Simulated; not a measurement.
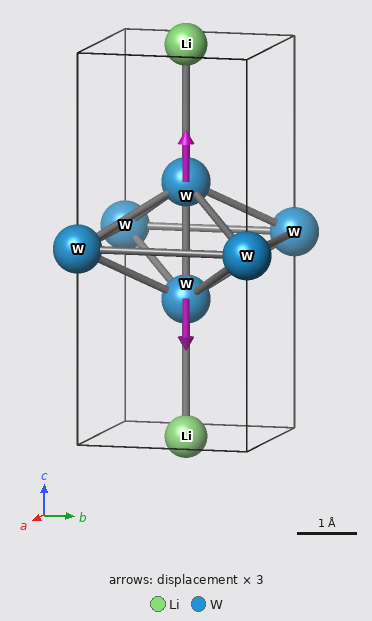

This is a relaxation of a crystal of LiW$_{3}$ (a generated structure, set up in P4/mmm) (coarse preliminary run). The starting structure is drawn; purple arrows show the displacements (the part carried along by the change of the cell is left out), 3 times their true length.

A ball-and-stick model of the cell of the calculation, seen slightly off an axis.

Level of theory: DFT PBE, scalar-relativistic, plane waves, PAW.

Input
```yaml
crystal:
  lattice:
    - [2.99595214, 0.0, 0.0]
    - [0.0, 2.99595214, 0.0]
    - [0.0, 0.0, 6.74672531]
  atoms:
    - { symbol: Li, position: [0.5, 0.5, 0.0] }
    - { symbol: W, position: [0.5, 0.5, 0.64949449] }
    - { symbol: W, position: [0.5, 0.5, 0.35050551] }
    - { symbol: W, position: [0.0, 0.0, 0.5] }
basis:
  ecutwfc: 420
kpoints:
  mp_grid: { grid: [6, 6, 4] }
hamiltonian:
  xc: pbe
scf:
  occupations: { method: gaussian, width: 0.1 }
  lower_state_search: "off"
output:
  forces: true
  stress: true
  eigenvalues: true
relax:
  adjacent_minimum: "off"
  f_tol: 0.04
  max_steps: 70
  cell: { stress_tol: 0.4 }
```

Command:
```bash
dft run input.yaml --threads 1 --pin off --max-ram 2560MiB --backend cpu --events-out ev --progress --plain --runs-dir out
```

Which element moves most?

Answer. Tungsten: up to 0.30 Å, against 0.00 Å for lithium.

What happened in the run?

Answer. After 12 accepted moves (14 points after the start) the energy has fallen by 2415 meV per atom. The largest force component goes from 21 to 0.01 eV/Å. The pressure goes from 125.77 to 0.09 GPa. The SCF was repeated twice at an unchanged geometry on a basis and grid sized afresh for the cell, which shifted the energy by 31.4 meV per atom at most. The largest moves relative to the cell, 0.30 Å, are those of W2 and W3. W2 goes along +c. Li stays in place. The drawn cell changes as follows: a = b 2.996 → 2.985 Å (−0.4 %), c 6.747 → 9.007 Å (+33.5 %); the volume changes by +32.5 %. Some distances before and after: W2–W3 2.017 → 3.292 Å, Li1–W2 2.365 → 2.857 Å, W2–W4 2.346 → 2.677 Å, Li1–Li1 2.996 → 2.985 Å. Near contacts open, among them: W2–W3 (2.02 → 3.29 Å). The space group stays P4/mmm (No. 123).

The PBE cell relaxation behind this (4 atoms in its input) needed 33 s (wall time) on one thread of Intel Xeon Platinum 8581C (Emerald Rapids), with a peak memory of 0.41 GiB. The host was shared with other jobs. The program was a development build.
